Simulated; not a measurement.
# What other settings do to the phonons of LiCl (model cell, started as NiAs type), part 2 of 3

Aim: a phonon run on LiCl (model cell, started as NiAs type) at the usual settings, then tests of other inputs against it.

DFT PBEsol, scalar-relativistic, plane waves, PAW.

So far, lowest optical zone-centre mode (cm⁻¹): step 2 (the dispersion) 121.

The structure was built from a prototype and need not be the compound's stable phase.

**3. Test: a typed displacement of 0.03 Å**

The change under test: a typed displacement of 0.03 Å. A short step drowns in force noise and a long one picks up anharmonic terms. Against the base run the input also has finite displacements, to which this key belongs, in place of linear response, in the unit cell and no Raman tensors.

Input file input.yaml:

```yaml
crystal:
  lattice:
    - [3.5400455173, 2.8987e-06, 0.0]
    - [-1.770025269, 3.0657678992, 0.0]
    - [0.0, 0.0, 5.9747085863]
  atoms:
    - { symbol: Li, position: [0.0, 0.0, 0.0] }
    - { symbol: Li, position: [0.0, 0.0, 0.5] }
    - { symbol: Cl, position: [0.3333333333, 0.6666666667, 0.25] }
    - { symbol: Cl, position: [0.6666666667, 0.3333333333, 0.75] }
kpoints:
  mp_grid: { grid: [6, 6, 4] }
hamiltonian:
  xc: pbesol
scf:
  occupations: { method: fixed }
output:
  eigenvalues: true
phonons:
  method: fd
  dielectric: true
  rigid_motions: translations
  supercell: [1, 1, 1]
  amplitude: 0.03
```

Command:

```
> dft run input.yaml --threads 4 --pin off --max-ram 7168MiB --backend cpu --events-out ev --progress --plain --runs-dir out
```

Numbers of over 12 decimals in the logs are rounded to 6 here.

The program printed:

```text
[...]
Crystal: 4 atoms, lattice volume = 64.843 Å³
Basis set: ecut = 420 eV, 1285 PW (Γ), exchange–correlation on 48×48×80 points (8 copies of the dense FFT grid, shifted against one another)
Bands: 14, of which v1, the nominal top of the filled ones, is band 10 counted from 1 (9 counted from 0)
Symmetry: 24 space group operations
k-points: 21 of 144
[...]
SCF iter   1: F=—  HF=-2534.909891 eV  |F-HF|=—  |Δ(HF+E_count)|=         —  Δρ=3.89e-3  dr2=1.29e-2  ethr=1.77e-3  ⟨swp⟩=4.3  Hψ=1317  notcnv=0  defer=12
[...]
SCF iter   6: F=-2534.903416 eV  HF=-2534.903416 eV  |F-HF|=1.82e-11  |Δ(HF+E_count)|=   3.54e-9  Δρ=3.65e-7  dr2=7.26e-11  ethr=5.00e-12  ⟨swp⟩=5.7  Hψ=1431  notcnv=0
SCF 1 converged in 6 iterations: F = -2534.903416 eV  dr2 = 7.26e-11
[...]
k-points: 47 of 144 (irreducible under 2 space group operations, time reversal used)
[...]
iter 1 solved again at ethr=2.34e-7 eV; its pass at ethr=3.10e-3 eV (dr2=4.67e-5 eV) is discarded
SCF iter   1: F=—  HF=-2534.903414 eV  |F-HF|=—  |Δ(HF+E_count)|=         —  Δρ=4.72e-7  dr2=1.38e-10  ethr=2.34e-7  ⟨swp⟩=2.9  Hψ=4632  notcnv=0  defer=88
eigensolver tolerance schedule: the retry pair's looser diagonalisation over-reported the residual by 338681.83 of it (diagonalisation noise at an unbounded share of the residual, at the tolerance the schedule requests for it); recorded, not acted on — ethr = c·dr2/N_el stays at c = 1.0e-1
[...]
SCF iter   2: F=—  HF=-2534.903416 eV  |F-HF|=—  |Δ(HF+E_count)|=   1.33e-6  Δρ=1.90e-7  dr2=2.06e-11  ethr=1.00e-12  ⟨swp⟩=3.1  Hψ=3408  notcnv=0
SCF iter   3: F=-2534.903416 eV  HF=-2534.903416 eV  |F-HF|=3.64e-12  |Δ(HF+E_count)|=  1.05e-11  Δρ=1.09e-7  dr2=3.70e-12  ethr=1.00e-12  ⟨swp⟩=1.0  Hψ=1504  notcnv=0
SCF 2 converged in 3 iterations: F = -2534.903416 eV  dr2 = 3.70e-12
[...]
Symmetry: 2 space group operations
k-points: 47 of 144 (time reversal used)
[...]
SCF iter   8: F=-2534.902671 eV  HF=-2534.902671 eV  |F-HF|=5.00e-12  |Δ(HF+E_count)|=  6.59e-11  Δρ=1.15e-7  dr2=1.41e-11  ethr=1.00e-12  ⟨swp⟩=2.7  Hψ=2258  notcnv=0
SCF 3 converged in 8 iterations: F = -2534.902671 eV  dr2 = 1.41e-11
[...]
Symmetry: 1 space group operations
k-points: 76 of 144 (time reversal used)
[...]
SCF iter   7: F=-2534.902502 eV  HF=-2534.902502 eV  |F-HF|=2.05e-11  |Δ(HF+E_count)|=  8.37e-11  Δρ=2.16e-7  dr2=3.29e-11  ethr=1.00e-12  ⟨swp⟩=4.0  Hψ=3494  notcnv=0
SCF 4 converged in 7 iterations: F = -2534.902502 eV  dr2 = 3.29e-11
SCF converged after 6 iterations
Free energy (F): -2534.903416 eV
[...]
Internal energy: -2534.903416 eV  (E = F + TS)
E sigma→0 (E₀):  -2534.903416 eV
Fermi energy:    2.053216 eV
[...]
--- Band table (eV; the first three rows and the last of 21) ---
  k-point 0: bands = [... 6 lower, 1.8308, 1.8598, 2.0532, 2.0532, 8.3642, 8.6528, 12.1975, 12.1975]
  k-point 1: bands = [... 6 lower, 1.8642, 1.8642, 2.0217, 2.0217, 8.8354, 8.8374, 12.1666, 12.1666]
  k-point 2: bands = [... 6 lower, 1.9439, 1.9439, 1.9439, 1.9439, 9.1652, 9.1652, 12.3821, 12.3821]
  k-point 20: bands = [... 6 lower, -0.1226, -0.1226, 1.5040, 1.5040, 9.5058, 9.5058, 12.3070, 12.3070]
--- Phonons: 2 displaced members + reference (amplitude 0.03 Å, Σ member SCF iterations 15) ---
  symmetry images taken by strict's conditions (phonons.symmetry_images: auto; settled by no image being taken that strict refuses)
  ASR residual: 1.722e-3 → 0.000e0 eV/Å²; symmetrization residual: 8.230e-4 eV/Å²
  largest component of a force at the reference: 9.3e-18 eV/Å
  ASR residual per site (eV/Å²): 1.72e-3 1.72e-3 1.57e-3 1.57e-3
[...]
Unit cell's response to a homogeneous field, on a k mesh of 6×6×4: 2 representative field directions (Σ response iterations 13)
  ε∞ (high-frequency dielectric tensor):
        3.077215    -0.000000     0.000000
       -0.000000     3.077215     0.000000
        0.000000     0.000000     3.072959
  ε⁰ (static dielectric tensor: ions relaxed, cell fixed):
       10.257976     0.000000    -0.000000
        0.000000    10.257976    -0.000000
       -0.000000    -0.000000    11.143253
  ε⁰ − ε∞ (ionic part):
        7.180762     0.000000    -0.000000
        0.000000     7.180762    -0.000000
       -0.000000    -0.000000     8.070294
[...]
Born effective charges Z* (e; rows j = field, columns β = displacement):
    site 0:
         1.16096   -0.00000   -0.00000
        -0.00000    1.16096   -0.00000
         0.00000   -0.00000    1.18508
    site 1:
         1.16096   -0.00000    0.00000
        -0.00000    1.16096    0.00000
        -0.00000    0.00000    1.18508
    site 2:
        -1.16096    0.00000    0.00000
         0.00000   -1.16096    0.00000
        -0.00000    0.00000   -1.18508
    site 3:
        -1.16096    0.00000    0.00000
         0.00000   -1.16096    0.00000
        -0.00000    0.00000   -1.18508
  Z* charge neutrality: 2.409e-5 e pre-enforcement
  k-mesh period / interband length: 21.2 Å / 1.28 Å = 16.63 at k = (0.0000, -0.5000, 0.0000), direct gap 7.280 eV — 14 or more, which is no proof of convergence
  optical modes at Γ without the LO–TO term, one row a degenerate level:
      ω (cm⁻¹)  modes    IR ((D/Å)²/amu)
        121.50      2             0.0000
        179.93      2             0.0000
        201.38      1             0.0000
        213.32      1            11.1655
        221.55      2            21.4312
        452.11      1             0.0000
  optical modes at Γ + LO–TO along q̂ = [1.0000, 0.0000, 0.0000]:
      ω (cm⁻¹)  modes    IR ((D/Å)²/amu)
        121.50      2             0.0000
        179.93      2             0.0000
        201.38      1             0.0000
        213.32      1            11.1655
        221.55      1            10.7156
        404.50      1            10.7156
        452.11      1             0.0000
  optical modes at Γ + LO–TO along q̂ = [0.0000, 1.0000, 0.0000]:
      ω (cm⁻¹)  modes    IR ((D/Å)²/amu)
        121.50      2             0.0000
        179.93      2             0.0000
        201.38      1             0.0000
        213.32      1            11.1655
        221.55      1            10.7156
        404.50      1            10.7156
        452.11      1             0.0000
  optical modes at Γ + LO–TO along q̂ = [0.0000, 0.0000, 1.0000]:
      ω (cm⁻¹)  modes    IR ((D/Å)²/amu)
        121.50      2             0.0000
        179.93      2             0.0000
        201.38      1             0.0000
        221.55      2            21.4312
        406.23      1            11.1655
        452.11      1             0.0000
[...]
```

Wall time 6.2 s (4 threads of Intel Xeon Platinum 8488C (Sapphire Rapids), shared host); peak memory 0.53 GiB.

This step gave:

* sum-rule residual before enforcement: 0.001722 eV/Å²
* miss of the charge sum rule: 2.41e-5 e
* highest optical mode at the zone centre (no LO-TO term): 452.1 cm⁻¹
* lowest optical zone-centre mode: 121.5 cm⁻¹
* mean high-frequency dielectric constant: 3.076
* mean static dielectric constant: 10.55
* top of the zone-centre spectrum with the field: 452.1 cm⁻¹

Without the LO-TO term. Patterns of degenerate modes are one choice out of their space. The modes at Γ (shares of kinetic energy by element, %):

| mode | frequency (cm⁻¹) | symmetry | Li % | Cl % |
| --- | --- | --- | --- | --- |
| 1 | 0.0 | acoustic | 16 | 84 |
| 2 | 0.0 | acoustic | 16 | 84 |
| 3 | 0.0 | acoustic | 16 | 84 |
| 4 | 121.5 | E2g | 0 | 100 |
| 5 | 121.5 | E2g | 0 | 100 |
| 6 | 179.9 | E2u | 100 | 0 |
| 7 | 179.9 | E2u | 100 | 0 |
| 8 | 201.4 | B1g | 0 | 100 |
| 9 | 213.3 | A2u | 84 | 16 |
| 10 | 221.6 | E1u | 84 | 16 |
| 11 | 221.6 | E1u | 84 | 16 |
| 12 | 452.1 | B2u | 100 | 0 |

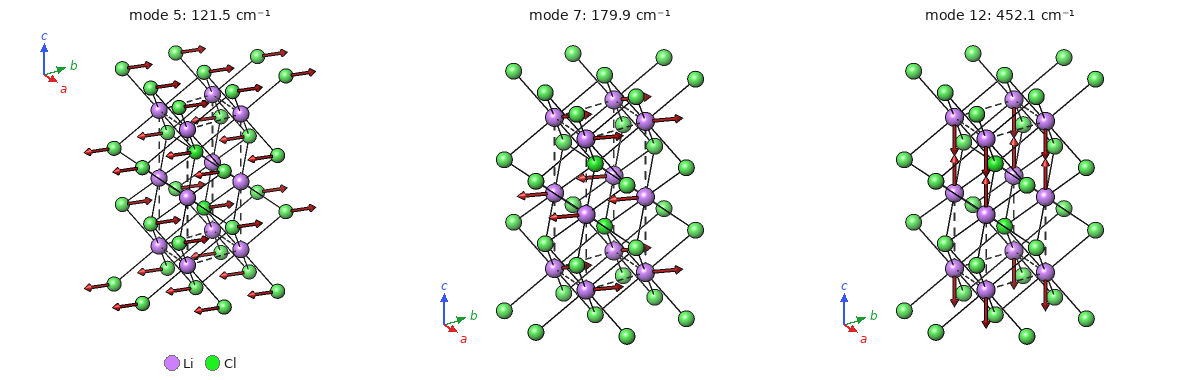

Displacement patterns of modes 5, 7 and 12 at Γ; arrows are exaggerated. Some periodic images of atoms are drawn too.

With finite displacements and a typed displacement of 0.03 Å in place of linear response, the modes at Γ move by up to 0.6 cm⁻¹.

**4. Test: Gaussian smearing 0.01 eV**

The change under test: Gaussian smearing 0.01 eV. Smearing changes how the states near the Fermi level or the gap screen a displacement. Against the base run the input also has a 2×2×1 q mesh and no Raman tensors.

input.yaml, the sections that differ from step 3:

```yaml
scf:
  occupations: { method: gaussian, width: 0.01 }
phonons:
  method: dfpt
  dielectric: true
  rigid_motions: translations
  qmesh: [2, 2, 1]
  temperatures: { t_max: 1000, t_step: 50 }
  qpath:
    path:
      - [[0.0, 0.0, 0.0], [0.5, 0.0, 0.0], [0.33333333, 0.33333333, 0.0], [0.0, 0.0, 0.0], [0.0, 0.0, 0.5], [0.5, 0.0, 0.5], [0.33333333, 0.33333333, 0.5], [0.0, 0.0, 0.5]]
      - [[0.5, 0.0, 0.5], [0.5, 0.0, 0.0]]
      - [[0.33333333, 0.33333333, 0.5], [0.33333333, 0.33333333, 0.0]]
    npoints: 10
# crystal, kpoints, hamiltonian, output: as in step 3
```

The program printed:

```text
[...]
Crystal: 4 atoms, lattice volume = 64.843 Å³
Basis set: ecut = 420 eV, 1285 PW (Γ), exchange–correlation on 48×48×80 points (8 copies of the dense FFT grid, shifted against one another)
Bands: 14, of which v1, the nominal top of the filled ones, is band 10 counted from 1 (9 counted from 0)
Symmetry: 24 space group operations
k-points: 47 of 144 (irreducible under 2 space group operations, time reversal used)
[...]
SCF iter   1: F=—  HF=-2534.909877 eV  |F-HF|=—  |Δ(HF+E_count)|=         —  Δρ=3.90e-3  dr2=1.29e-2  ethr=1.77e-3  ⟨swp⟩=6.3  Hψ=3328  notcnv=0
[...]
SCF iter   6: F=-2534.903416 eV  HF=-2534.903416 eV  |F-HF|=2.27e-11  |Δ(HF+E_count)|=   3.87e-9  Δρ=3.43e-7  dr2=6.73e-11  ethr=1.00e-12  ⟨swp⟩=6.1  Hψ=3102  notcnv=0
SCF 1 converged in 6 iterations: F = -2534.903416 eV  dr2 = 6.73e-11
[...]
Bands: 11, of which v1, the nominal top of the filled ones, is band 10 counted from 1 (9 counted from 0)
k-points: 24 of 144 (irreducible under 8 space group operations)
[...]
Eigensolver: Dense (24 Hₖ)
SCF iter   1: F=—  HF=-2534.901637 eV  |F-HF|=—  |Δ(HF+E_count)|=         —  Δρ=9.47e-5  dr2=8.48e-7  ethr=1.00e-1
[...]
SCF iter   3: F=-2534.901639 eV  HF=-2534.901639 eV  |F-HF|=3.99e-9  |Δ(HF+E_count)|=   3.17e-7  Δρ=2.90e-6  dr2=6.39e-9  ethr=1.03e-9
SCF 1 converged in 3 iterations: F = -2534.901639 eV  dr2 = 6.39e-9
[...]
NSCF: frozen V_eff on 21 k-points
[...]
SCF converged after 6 iterations
Free energy (F): -2534.903416 eV
[...]
Internal energy: -2534.903416 eV  (E = F + TS)
E sigma→0 (E₀):  -2534.903416 eV
Fermi energy:    5.208713 eV
[...]
--- Band table (eV; the first three rows and the last of 47) ---
  k-point 0: bands = [... 6 lower, 1.8308, 1.8598, 2.0532, 2.0532, 8.3642, 8.6528, 12.1975, 12.1975]
  k-point 1: bands = [... 6 lower, 1.8642, 1.8642, 2.0217, 2.0217, 8.8354, 8.8374, 12.1666, 12.1666]
  k-point 2: bands = [... 6 lower, 1.9439, 1.9439, 1.9439, 1.9439, 9.1652, 9.1652, 12.3821, 12.3821]
  k-point 46: bands = [... 6 lower, 0.2834, 0.6814, 0.9993, 1.5033, 9.5714, 10.8007, 11.1451, 11.4121]
[...]
ASR residual: 4.009e-4 → 0.000e0 eV/Å²; symmetrization residual: 3.401e-5 eV/Å²
  ASR residual per site (eV/Å²): 1.67e-5 1.67e-5 4.01e-4 4.01e-4
[...]
ε∞ (high-frequency dielectric tensor):
        3.081341    -0.000000     0.000000
       -0.000000     3.081341     0.000000
        0.000000     0.000000     3.073308
  ε⁰ (static dielectric tensor: ions relaxed, cell fixed):
       10.281195    -0.000000     0.000000
       -0.000000    10.281195     0.000000
        0.000000     0.000000    11.186268
  ε⁰ − ε∞ (ionic part):
        7.199854    -0.000000     0.000000
       -0.000000     7.199854     0.000000
        0.000000     0.000000     8.112960
[...]
Born effective charges Z* (e; rows j = field, columns β = displacement):
    site 0:
         1.16008   -0.00000   -0.00000
        -0.00000    1.16008    0.00000
        -0.00000    0.00000    1.18498
    site 1:
         1.16008   -0.00000    0.00000
        -0.00000    1.16008   -0.00000
         0.00000   -0.00000    1.18498
    site 2:
        -1.16008    0.00000    0.00000
         0.00000   -1.16008   -0.00000
         0.00000    0.00000   -1.18498
    site 3:
        -1.16008    0.00000    0.00000
         0.00000   -1.16008   -0.00000
         0.00000    0.00000   -1.18498
  Z* charge neutrality: 3.313e-3 e pre-enforcement
  solved inside a basis spanned on kpoints, on 6×6×4 k-points, its susceptibility summed on 10×10×6: ε∞ is read to err by 7.3e-3, Z* by 8.6e-3 e (field_mesh: kpoints solves on kpoints); Z* is corrected for what the basis lacks
  optical modes at Γ without the LO–TO term, one row a degenerate level:
      ω (cm⁻¹)  modes    IR ((D/Å)²/amu)
        121.35      2             0.0000
        179.46      2             0.0000
        201.26      1             0.0000
        212.74      1            11.1635
        221.09      2            21.3985
        451.90      1             0.0000
  optical modes at Γ + LO–TO along q̂ = [1.0000, 0.0000, 0.0000]:
      ω (cm⁻¹)  modes    IR ((D/Å)²/amu)
        121.35      2             0.0000
        179.46      2             0.0000
        201.26      1             0.0000
        212.74      1            11.1635
        221.09      1            10.6992
        403.84      1            10.6992
        451.90      1             0.0000
  optical modes at Γ + LO–TO along q̂ = [0.0000, 1.0000, 0.0000]:
      ω (cm⁻¹)  modes    IR ((D/Å)²/amu)
        121.35      2             0.0000
        179.46      2             0.0000
        201.26      1             0.0000
        212.74      1            11.1635
        221.09      1            10.6992
        403.84      1            10.6992
        451.90      1             0.0000
  optical modes at Γ + LO–TO along q̂ = [0.0000, 0.0000, 1.0000]:
      ω (cm⁻¹)  modes    IR ((D/Å)²/amu)
        121.35      2             0.0000
        179.46      2             0.0000
        201.26      1             0.0000
        221.09      2            21.3985
        405.88      1            11.1635
        451.90      1             0.0000
--- Phonons (arbitrary-q DFPT): 2 irreducible q on the 2×2×1 mesh ---
[...]
interpolated dispersion: 94 rows × 12 modes
[...]
```

Elapsed: 18 s, on 4 threads; peak memory 0.59 GiB; 43 s of CPU time.

This step gave:

```yaml
sum_rule_residual_before_enforcement: 4.01e-4 eV/Å²
miss_of_the_charge_sum_rule: 0.003313 e
estimated_error_of_the_dielectric_tensor: 0.007339
estimated_error_of_the_born_charges: 0.008578 e
highest_optical_mode_at_the_zone_centre_no_lo_to_term: 451.9 cm⁻¹
lowest_optical_zone_centre_mode: 121.3 cm⁻¹
mean_high_frequency_dielectric_constant: 3.079
largest_born_charge_third_of_the_trace: 1.168 e
mean_static_dielectric_constant: 10.58
top_of_the_zone_centre_spectrum_with_the_field: 451.9 cm⁻¹
lowest_mode_on_the_q_mesh_acoustic_modes_at_gamma_apart: 121.3 cm⁻¹
```

Frequencies (cm⁻¹) solved at each irreducible wavevector; negative means imaginary. Frequencies by wavevector, by row:

| q in reciprocal lattice units | star | mode 1 | mode 2 | mode 3 | mode 4 | mode 10 | mode 11 | mode 12 |
| --- | --- | --- | --- | --- | --- | --- | --- | --- |
| 0 0 0 | 1 | 0 | 0 | 0 | 121.3 | 221.1 | 221.1 | 451.9 |
| 0 -0.5 0 | 3 | 125.5 | 126.2 | 128.8 | 145.4 | 229.9 | 294.5 | 399.5 |

Without the LO-TO term. Patterns of degenerate modes are one choice out of their space. The modes at Γ (shares of kinetic energy by element, %):

| mode | frequency (cm⁻¹) | symmetry | Li % | Cl % |
| --- | --- | --- | --- | --- |
| 1 | 0.0 | acoustic | 16 | 84 |
| 2 | 0.0 | acoustic | 16 | 84 |
| 3 | 0.0 | acoustic | 16 | 84 |
| 4 | 121.3 | E2g | 0 | 100 |
| 5 | 121.3 | E2g | 0 | 100 |
| 6 | 179.5 | E2u | 100 | 0 |
| 7 | 179.5 | E2u | 100 | 0 |
| 8 | 201.3 | B1g | 0 | 100 |
| 9 | 212.7 | A2u | 84 | 16 |
| 10 | 221.1 | E1u | 84 | 16 |
| 11 | 221.1 | E1u | 84 | 16 |
| 12 | 451.9 | B2u | 100 | 0 |

With Gaussian smearing 0.01 eV the modes at Γ move by less than 0.1 cm⁻¹. The gap is many times the width, so the smearing changes the occupations by next to nothing.

[end of part 2 of 3]

[Logs are printed without paths, hosts, clocks, repeated set-up lines and the standing remarks that a program may print on its own settings, such as how far it seeks lower states.]

[Hosts, paths, dates, database ids (printed as entryN), source tags and the programs' standing remarks are cut or masked in the printed files.]
